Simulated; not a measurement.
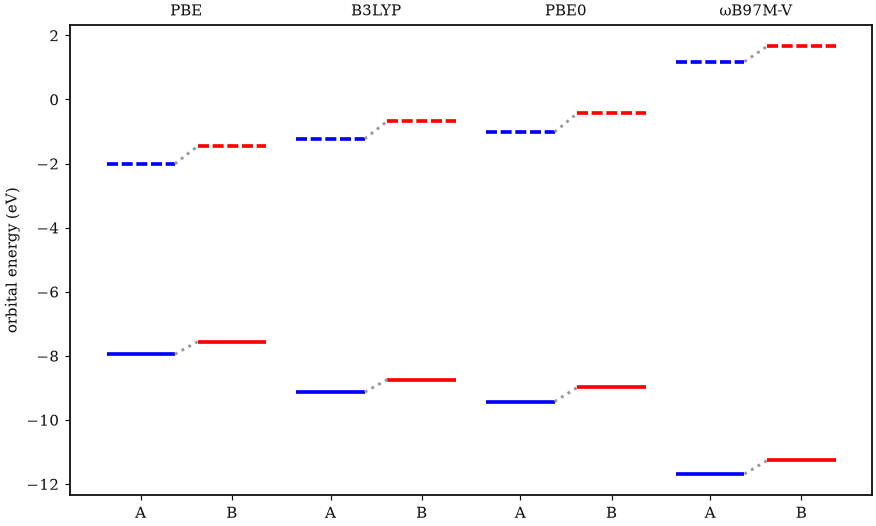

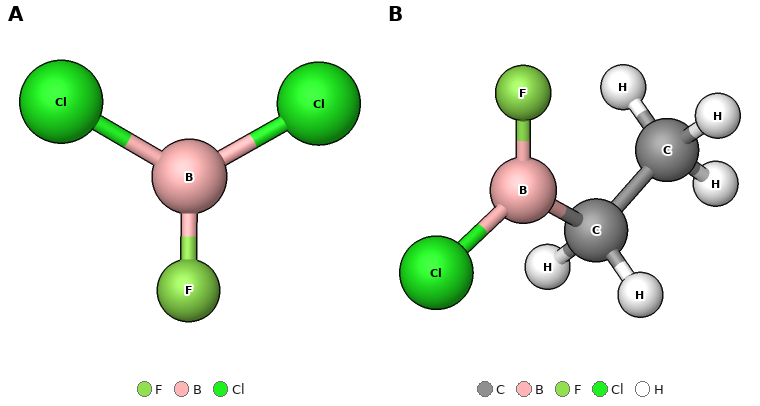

One change: A, BCl₂F (SMILES FB(Cl)Cl), becomes B, C₂H₅BClF (SMILES CCB(F)Cl). Cl on B is replaced by C₂H₅. HOMO (solid) and LUMO (dashed) computed in def2-TZVPP at PBE0-D4/def2-TZVP geometries, both minima by their frequencies, gas phase. Empty levels above zero depend strongly on the basis.

What does the change do to HOMO and LUMO?

Answer. PBE: the HOMO rises by 0.39 eV, the LUMO rises by 0.55 eV, and the separation goes from 5.94 to 6.10 eV. B3LYP: the HOMO rises by 0.39 eV, the LUMO rises by 0.55 eV, and the separation goes from 7.90 to 8.07 eV. PBE0: the HOMO rises by 0.44 eV, the LUMO rises by 0.58 eV, and the separation goes from 8.41 to 8.55 eV. ωB97M-V: the HOMO rises by 0.42 eV, the LUMO rises by 0.48 eV, and the separation goes from 12.87 to 12.93 eV.

Do the functionals agree on the effect?

Answer. They agree on the direction for both levels; the HOMO shift lies between 0.39 and 0.44 eV and the LUMO shift between 0.48 and 0.58 eV, while the separations themselves differ by up to 6.9 eV between functionals.

Known limits of this run: one conformer of each flexible molecule.
